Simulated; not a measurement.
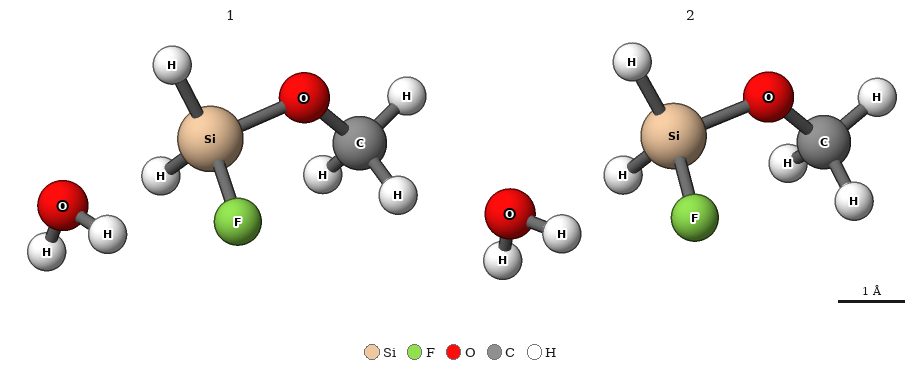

Two geometries of CH$_{7}$FO$_{2}$Si, drawn at one scale. One is the start of a relaxation, the other its converged end. The picture is a ball-and-stick view, seen at a tilt.

Computed with an electronic-structure code, RKS PBE-D4/def2-SVP. Settings: no spin polarisation; force threshold 0.03 eV/Å; at most 50 steps.

Q: Which of the two is the end point?

A: Structure 1 is the relaxed one. The run was meant to prepare an end point of a later path (reaction) calculation, from a guessed geometry; whether the relaxed structure still is that end point isn't judged here. The atom that moves furthest after the best rigid fit is an O atom (0.28 Å). Largest moves by element: O 0.28 Å, H 0.23 Å, Si 0.08 Å, F 0.08 Å, C 0.08 Å. Near-neighbour distances that change, for instance: O–Si 3.066 → 2.714 Å, F–Si 1.668 → 1.660 Å, O–Si 1.665 → 1.672 Å. Among the angles between lasting bonds that change: H–Si–H 117.3° → 119.5°. The energy falls by 2.94 kJ/mol in 7 accepted moves (8 points after the start). The largest force component goes from 0.34 to 0.027 eV/Å. The line search rejected the trial step at point 3 of the run, counted from 0.

Cost: the PBE-D4/def2-SVP relaxation behind this (12 atoms in its input) took 11 s (wall time) on 2 threads of Intel Xeon 6975P-C (Granite Rapids), with a peak memory of 0.17 GiB. The command was `dft run input.yaml --threads 2 --pin off --max-ram 3072MiB --backend cpu --events-out ev --progress --plain --runs-dir out`. The host was shared, and the program was a development build.
